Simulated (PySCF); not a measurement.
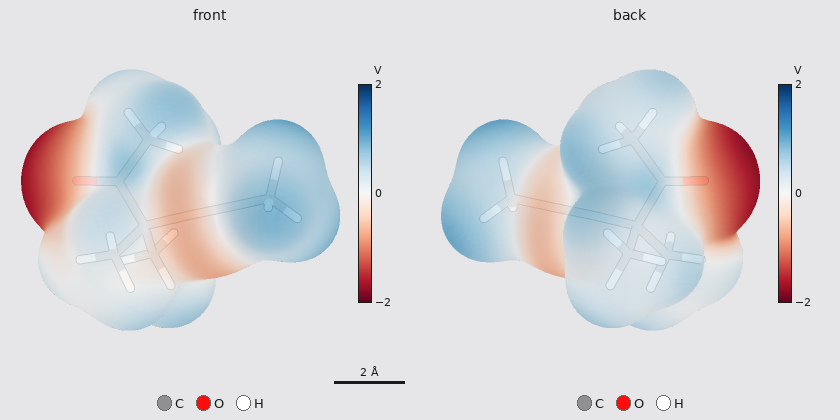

Figure. C$_{8}$H$_{12}$O (SMILES CC#CC(C)(C)C(C)=O). The electrostatic potential painted on the density surface at 0.002 e/bohr³, seen from the front and from behind; the colour scale runs from red (negative) to blue (positive).

Geometry: GFN2-xTB.

All numbers below come from PBE0/pcSseg-1, SCF density, gas phase, non-relativistic (PySCF 2.14.0).

The calculation's input:

```
{"job": {"kind": "nmr", "xc": "PBE0", "basis": "pcSseg-1"}, "charge": 0, "multiplicity": 1}
C      2.587052     1.159216    -1.766934
C      1.552674     0.541484    -0.966005
C      0.687495     0.041442    -0.303840
C     -0.333474    -0.600276     0.509632
C     -1.062595    -1.670019    -0.325277
C      0.311762    -1.249178     1.739603
C     -1.413976     0.395895     0.955856
C     -1.605644     1.589519     0.060215
O     -2.076440     0.206527     1.943072
H      2.738358     0.590674    -2.684151
H      2.301426     2.178611    -2.026489
H      3.523451     1.186316    -1.210409
H     -1.540115    -1.224406    -1.195774
H     -0.350270    -2.417934    -0.667070
H     -1.822420    -2.156366     0.282595
H      0.880720    -0.510583     2.300302
H      0.981997    -2.049900     1.436251
H     -0.463760    -1.653233     2.385670
H     -0.759347     2.261181     0.195544
H     -1.622374     1.287341    -0.983736
H     -2.523441     2.110630     0.320475
```

Command:

```sh
OMP_NUM_THREADS=1 python probes_run.py task.json out
```

Question: Describe the electrostatic potential map.

Answer: The most negative region (about −1.7 V) lies over O9, the most positive (about +1.0 V) over H10, H11 and H12. O9 is a likely acceptor of a hydrogen bond.

Run time: the PBE0/pcSseg-1 NMR shielding run behind this (21 atoms in its input) took 88 s of wall time on one thread of Arm Neoverse N1, with a peak memory of 0.96 GiB. The host was shared with other jobs, which can slow a run.
